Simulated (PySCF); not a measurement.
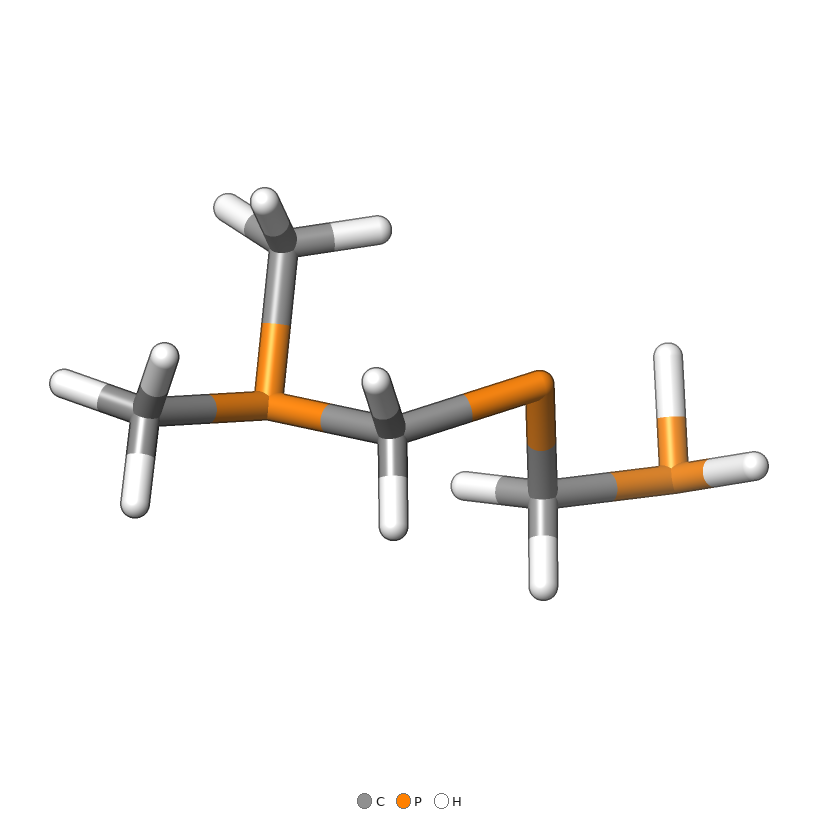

State: charge −1, singlet. Computed geometry: GFN2-xTB optimisation. No frequency run is at hand to confirm it as a minimum. Method: CAM-B3LYP/def2-SVPD, gas phase (PySCF 2.14.0).

### Give the mean static polarisability at this level.

152.6 bohr³.

### Give the HOMO energy (Kohn–Sham orbital) at this level.

−0.56 eV.

The geometry is semi-empirical. Around P such bond lengths and angles can be off by a tenth of an ångström or more and by several degrees, and values that hang on the shape move with them.

The TDDFT CAM-B3LYP/def2-SVPD run behind this (19 atoms in its input) needed 43 s of wall time on one thread of AMD EPYC 9R45, with a peak memory of 1.2 GiB. The host was shared, so the time is rough.
